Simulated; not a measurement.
Run report: CrSeS, single-point calculation (part 1 of 2)

The run: single-point calculation of CrSeS (slab, 3 atoms in the cell). Method and program: DFT, HSE06, plane waves, PAW, no spin polarisation (unnamed code).

The geometry comes from this level: r2SCAN. Figures and captions count atoms from 1; the log counts them from 0 in places.

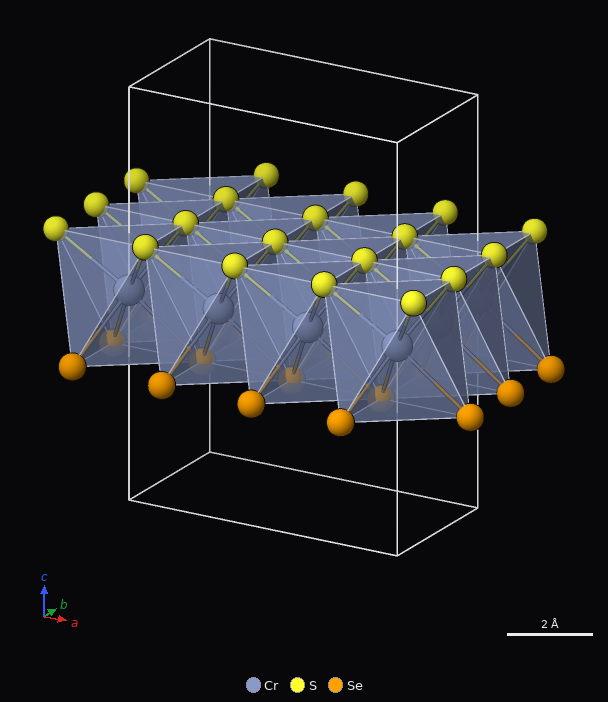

Fig. 1: The structure as given in the input (polyhedral view of the 3 × 2 repeat of the cell, with the vacuum cut short, seen slightly off an axis; polyhedra are completed across the faces of the cell). An atom can appear more than once, as a periodic image.

**Input file**
```yaml
crystal:
  lattice:
    - [3.1546729291, 0.0, 0.0]
    - [-1.5773364646, 2.7320268972, 0.0]
    - [0.0, 0.0, 29.809797736]
  atoms:
    - { symbol: Cr, position: [0.0, 0.0, 0.304611783] }
    - { symbol: S, position: [0.3333333333, 0.6666666667, 0.3508380494] }
    - { symbol: Se, position: [0.6666666667, 0.3333333333, 0.2502926433] }
  periodic: [true, true, false]
kpoints:
  mp_grid: { grid: [6, 6, 1] }
hamiltonian:
  xc: hse06
scf:
  occupations: { method: fermi_dirac, width: 0.02 }
  n_extra_bands: 4
output:
  forces: true
  stress: true
  eigenvalues: true
```

Hardware: 4 threads of Arm Neoverse V1, 24 GiB of memory available, shared host.

Run as:
```bash
dft run input.yaml --threads 4 --pin off --max-ram 4608MiB --backend cpu --events-out ev --progress --plain --runs-dir out
```

**Log**
```
Warning: output.stress: scf.convergence.dr2_threshold = 1e-7 eV (the SCF's general default) is looser than the 3e-10 eV advised for a printed stress (1e-10 eV for each atom of the cell: 3). What an SCF threshold leaves in a stress goes as its square root, and in the free energy as the threshold itself, and one threshold admits the most on a small cell: of the crystals measured, under no hybrid functional and no lock of the moments, on runs that ended without the residual-converged pass, on stresses that held no estimate of that error, the worst erred by over 100 MPa in a component at 1e-7 eV an atom and by under 5 at 1e-10. Set scf.convergence.dr2_threshold to 3e-10 eV or tighter. The threshold is an SCF's pass mark: one that does not reach it within its budget of iterations ends unconverged, or closes short of it on a stop that the run arms, and scf.convergence.dr2_threshold's page says what that costs each kind of run
Warning: output.stress: scf.exx.energy_threshold = 1e-6 eV is looser than the 3e-8 eV advised for a stress under a hybrid functional (1e-8 eV for each atom of the cell: 3). Every SCF of the exchange loop can meet its threshold on dr2 while the loop round them stops early: no threshold on dr2 bounds what that leaves in the stress. Set scf.exx.energy_threshold to 3e-8 eV or tighter. The threshold is the loop's pass mark: a loop that does not reach it within its budget of cycles ends unconverged, and scf.exx.energy_threshold's page has the law
scf.n_extra_bands = 4 over 18 filled bands (N_el = 36.0): the run solves 22 bands
Engine: dft, aarch64-unknown-linux-gnu
Pseudopotentials: kind: paw
Pseudopotential: Cr, paw, valence charge 14, recommended cutoff 420 eV (normal), Cr.paw
Pseudopotential: S, paw, valence charge 6, recommended cutoff 420 eV (normal), S.paw
Pseudopotential: Se, paw, valence charge 16, recommended cutoff 420 eV (normal), Se.paw
Functional definition: HSE06
  parameter a = 0.25
  parameter omega = 0.11/bohr
  exchange = pbe_x - a*pbe_x_sr(omega) + a*exact_x_sr(omega)
  correlation = pbe_c
Crystal: 3 atoms, lattice volume = 256.920 Å³
Basis set: ecut = 420 eV, 4959 PW (Γ), exchange–correlation on 48×48×400 points (8 copies of the dense FFT grid, shifted against one another)
Bands: 22, of which v1, the nominal top of the filled ones, is band 18 counted from 1 (17 counted from 0)
Symmetry: 6 space group operations
Space group: P3m1 (ITA 156), of the structure as read, at distance tolerance 6.4e-5 Å
k-points: 7 of 36 (time reversal used)
Non-local potential: Cr, projectors of the file, l = 0: 3, l = 1: 2, l = 2: 3, l = 3: 1
Non-local potential: S, projectors of the file, l = 0: 2, l = 1: 2, l = 2: 2
Non-local potential: Se, projectors of the file, l = 0: 2, l = 1: 2, l = 2: 3, l = 3: 1
PAW form: soft (Blöchl's): semilocal exchange-correlation on the pseudo side does not see the compensation charge
PAW frozen core: Cr, regenerated for the run's functional, and the local potential with it (the file was generated under x = pbe(κ = 0.804, μ = 0.2195149727645171), c = pbe(β = 0.06672455060314922))
PAW frozen core: S, regenerated for the run's functional, and the local potential with it (the file was generated under x = pbe(κ = 0.804, μ = 0.2195149727645171), c = pbe(β = 0.06672455060314922))
PAW frozen core: Se, regenerated for the run's functional, and the local potential with it (the file was generated under x = pbe(κ = 0.804, μ = 0.2195149727645171), c = pbe(β = 0.06672455060314922))
PAW one-centre angular grid: Cr, 590 points (default); XC on 64 Gauss nodes
PAW one-centre angular grid: S, 110 points (default); XC on 64 Gauss nodes
PAW one-centre angular grid: Se, 590 points (default); XC on 64 Gauss nodes
Initial density: superposition of atomic densities (neutral atoms: chi_scale 0, normalization atom), corrected by the library's trained network
Initial wavefunctions: pseudopotential atomic-orbital guess
Functional: x = pbe(κ = 0.804, μ = 0.2195149727645171), c = pbe(β = 0.06672455060314922), warm-up for x = pbe(κ = 0.804, μ = 0.2195149727645171) + 0.25 (exact − pbe) at short range (hse, ω = 0.20786987370883472 Å⁻¹), c = pbe(β = 0.06672455060314922); HSE06 as pw.x's `hse` composes it (authors' and Libxc's form: `xc: wpbeh`)
SCF iter   1: F=—  HF=-9750.145567 eV  |F-HF|=—  |Δ(HF+E_count)|=         —  Δρ=2.67e-3  dr2=5.04e-2  ethr=1.77e-3  ⟨swp⟩=6.0  Hψ=667  notcnv=0
preconditioner: auto → none  [insulator: Δε(μ)=0.530 eV  Ē_g=6.909 eV  σ=0.020 eV  W_gap=0.72  n_scr=18 (ndim 8)  ℏωp=9.8 eV  f_vac=0.771  D(μ)=4.38/eV (n_scr^D=16)]
SCF iter   2: F=—  HF=-9750.237479 eV  |F-HF|=—  |Δ(HF+E_count)|=   9.19e-2  Δρ=5.56e-3  dr2=1.18e0  ethr=1.40e-4  ⟨swp⟩=5.4  Hψ=466  notcnv=0
SCF iter   3: F=—  HF=-9750.147981 eV  |F-HF|=—  |Δ(HF+E_count)|=   8.95e-2  Δρ=3.05e-3  dr2=5.47e-2  ethr=1.40e-4  ⟨swp⟩=4.9  Hψ=434  notcnv=0
SCF iter   4: F=—  HF=-9750.150923 eV  |F-HF|=—  |Δ(HF+E_count)|=   2.94e-3  Δρ=4.37e-3  dr2=7.92e-2  ethr=1.40e-4  ⟨swp⟩=3.7  Hψ=355  notcnv=0
SCF iter   5: F=—  HF=-9750.146258 eV  |F-HF|=—  |Δ(HF+E_count)|=   4.66e-3  Δρ=2.14e-3  dr2=1.91e-2  ethr=1.40e-4  ⟨swp⟩=2.0  Hψ=308  notcnv=0
iter 6 solved again at ethr=1.40e-6 eV; its pass at ethr=5.30e-5 eV (dr2=5.03e-4 eV) is discarded
SCF iter   6: F=—  HF=-9750.145175 eV  |F-HF|=—  |Δ(HF+E_count)|=   1.08e-3  Δρ=4.07e-4  dr2=4.26e-4  ethr=1.40e-6  ⟨swp⟩=3.7  Hψ=677  notcnv=0
eigensolver tolerance schedule: the retry pair's looser diagonalisation over-reported the residual by 0.18 of it (diagonalisation noise at 0.19 of the residual, at the tolerance the schedule requests for it); recorded, not acted on — ethr = c·dr2/N_el stays at c = 1.0e-1
SCF iter   7: F=—  HF=-9750.145162 eV  |F-HF|=—  |Δ(HF+E_count)|=   1.35e-5  Δρ=6.70e-5  dr2=1.53e-5  ethr=1.18e-6  ⟨swp⟩=3.0  Hψ=298  notcnv=0
SCF iter   8: F=—  HF=-9750.145163 eV  |F-HF|=—  |Δ(HF+E_count)|=   1.66e-6  Δρ=2.90e-5  dr2=5.54e-6  ethr=4.25e-8  ⟨swp⟩=4.0  Hψ=391  notcnv=0
SCF iter   9: F=—  HF=-9750.145163 eV  |F-HF|=—  |Δ(HF+E_count)|=   4.31e-7  Δρ=1.34e-5  dr2=3.38e-7  ethr=1.54e-8  ⟨swp⟩=3.0  Hψ=330  notcnv=0
SCF iter  10: F=—  HF=-9750.145163 eV  |F-HF|=—  |Δ(HF+E_count)|=   4.09e-8  Δρ=6.25e-6  dr2=1.74e-7  ethr=9.40e-10  ⟨swp⟩=3.9  Hψ=377  notcnv=0
SCF iter  11: F=—  HF=-9750.145163 eV  |F-HF|=—  |Δ(HF+E_count)|=   1.51e-8  Δρ=1.23e-6  dr2=5.41e-9  ethr=4.83e-10  ⟨swp⟩=2.1  Hψ=286  notcnv=0
SCF iter  12: F=—  HF=-9750.145163 eV  |F-HF|=—  |Δ(HF+E_count)|=   5.10e-9  Δρ=7.26e-7  dr2=6.93e-9  ethr=1.50e-11  ⟨swp⟩=4.0  Hψ=468  notcnv=0
SCF iter  13: F=—  HF=-9750.145163 eV  |F-HF|=—  |Δ(HF+E_count)|=   2.07e-9  Δρ=1.08e-6  dr2=3.54e-8  ethr=1.50e-11  ⟨swp⟩=3.1  Hψ=323  notcnv=0  recentre
SCF iter  14: F=—  HF=-9750.145163 eV  |F-HF|=—  |Δ(HF+E_count)|=   2.80e-9  Δρ=3.58e-7  dr2=1.12e-9  ethr=1.50e-11  ⟨swp⟩=3.4  Hψ=323  notcnv=0
SCF iter  15: F=-9750.145163 eV  HF=-9750.145163 eV  |F-HF|=7.46e-11  |Δ(HF+E_count)|=  3.73e-10  Δρ=1.91e-7  dr2=1.77e-10  ethr=3.11e-12  ⟨swp⟩=3.1  Hψ=348  notcnv=0
SCF 1 converged in 15 iterations: F = -9750.145163 eV  dr2 = 1.77e-10
  greatest PAW one-centre occupation: 1.000 electrons in one spin orbital (limit 2), on the Cr atom at site 0 (counted from 0), in its partial waves of l = 0
Initial density: handed on by an earlier stage of this run
Initial wavefunctions: those handed on with the density
Functional: x = pbe(κ = 0.804, μ = 0.2195149727645171) + 0.25 (exact − pbe) at short range (hse, ω = 0.20786987370883472 Å⁻¹), c = pbe(β = 0.06672455060314922); HSE06 as pw.x's `hse` composes it (authors' and Libxc's form: `xc: wpbeh`)
Exchange kernel: α = 0.2500, screened, ω = 0.2079 Å⁻¹, Wigner–Seitz truncation, v(0) = 1044.2666 eV·Å³, q-mesh 6×6×1, nearest image of the exchange supercell L = 18.93 Å, pair-density grid 15×15×135, without the augmentation charges, whose exchange is taken in its separable form by FFT convolution over the k-point mesh (sized by the pseudopotential files, 20×20×200 at the most), smooth part of the exact exchange by density-matrix convolution
Frozen-core exchange: fock
iter 1 solved again at ethr=2.11e-3 eV; its pass at ethr=1.00e-1 eV (dr2=7.61e-1 eV) is discarded
```

Run time: the HSE06 single point behind this (3 atoms in its input) took 75 s of wall time on 4 threads of Arm Neoverse V1. The machine was shared with other jobs. The unnamed code was a development build.
